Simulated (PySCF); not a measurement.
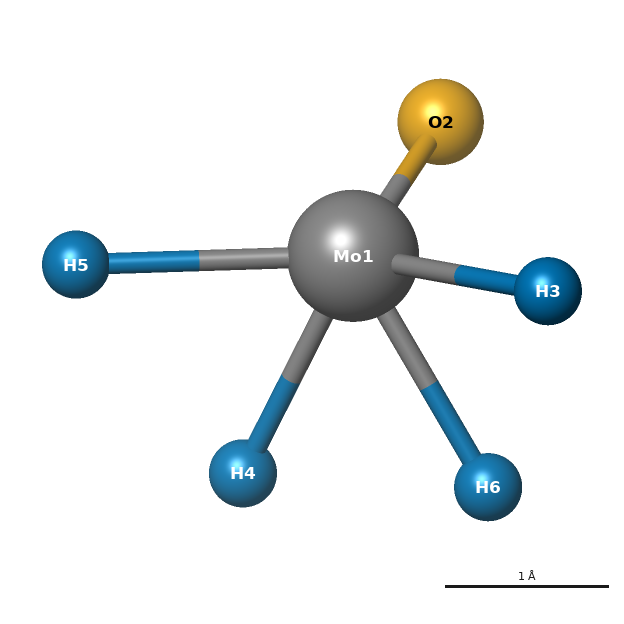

The view is orthographic, and the bar gives the scale. The species is neutral and a spin singlet. Computed geometry: PBE0/def2-TZVP with core potentials optimisation.

Give an XYZ file in the frame of the picture: x to the right, y up, z towards the viewer, origin at the mean of the atomic positions.

```xyz
6
H4MoO
Mo  -0.03   0.37   0.14
O    0.51   1.19  -1.18
H    1.17   0.15   1.34
H   -0.71  -0.97  -0.56
H   -1.74   0.31   0.25
H    0.80  -1.06   0.01
```

The search tried a few shapes and spins; others may lie lower.

Time and hardware: the run behind this (6 atoms in its input) took 63 s of wall time on 4 threads (processor not recorded).
